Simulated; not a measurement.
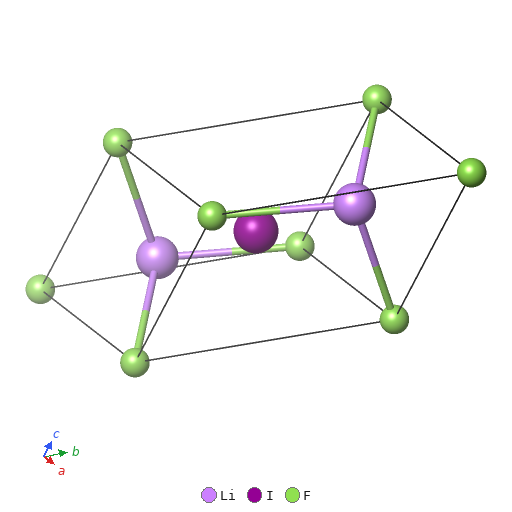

System: Li₂IF, space group R-3m (No. 166) (cell built by us, not taken from a database). The picture shows the cell.

Input of the run:
```
crystal:
  lattice:
    - [1.8857378897, 1.0887312783, 5.8245597143]
    - [-1.8857378897, 1.0887312783, 5.8245597143]
    - [0.0, -2.1774625565, 5.8245597143]
  atoms:
    - { symbol: Li, position: [0.2713172819, 0.2713172819, 0.2713172819] }
    - { symbol: Li, position: [0.7286827181, 0.7286827181, 0.7286827181] }
    - { symbol: I, position: [0.5, 0.5, 0.5] }
    - { symbol: F, position: [0.0, 0.0, 0.0] }
basis:
  ecutwfc: 420
kpoints:
  mp_grid: { grid: [9, 9, 9] }
hamiltonian:
  xc: pbe
scf:
  occupations: { method: fixed }
output:
  forces: true
  stress: true
  eigenvalues: true
elastic:
  mode: relaxed_ion
```

How it was computed, with an electronic-structure code: elastic stress-strain coefficients at zero temperature from small strains of the given cell, Voigt order xx yy zz yz xz xy, Cartesian axes of the cell vectors; plane waves with PAW datasets, Γ-centred k mesh. Level: PBE, no spin polarisation.

- wave cutoff: 420 eV
- k mesh: 9×9×9
- occupations: fixed
- ions: relaxed
- strain amplitude: 0.002

What does the calculation give for the stiffness matrix in Voigt order?

Its least eigenvalue is negative (−130 GPa), so the crystal is mechanically unstable.

Stiffness matrix C (GPa), Voigt order:
|  | xx | yy | zz | yz | xz | xy |
| --- | --- | --- | --- | --- | --- | --- |
| xx | −10.6 | 90.0 | 13.6 | −44.1 | 0.0 | 0.0 |
| yy | 90.0 | −10.6 | 13.6 | 44.1 | 0.0 | 0.0 |
| zz | 13.6 | 13.6 | 43.5 | 0.0 | 0.0 | 0.0 |
| yz | −44.1 | 44.1 | 0.0 | 0.3 | 0.0 | 0.0 |
| xz | 0.0 | 0.0 | 0.0 | 0.0 | 0.3 | −44.1 |
| xy | 0.0 | 0.0 | 0.0 | 0.0 | −44.1 | −50.3 |

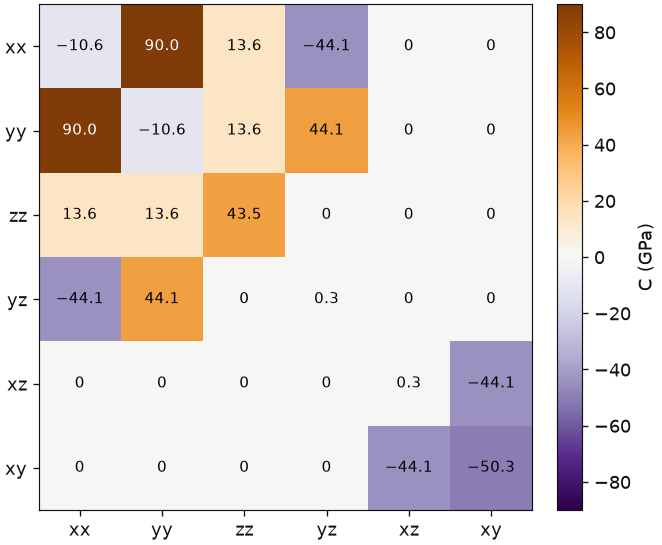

Limits of the calculation: cell is a saddle point at the zone centre; odd k mesh can miss points on the zone edge.

Cost: the PBE elastic-constant run behind this (4 atoms in its input) took 9 min of wall time on one thread (processor not recorded). The program was a development build.
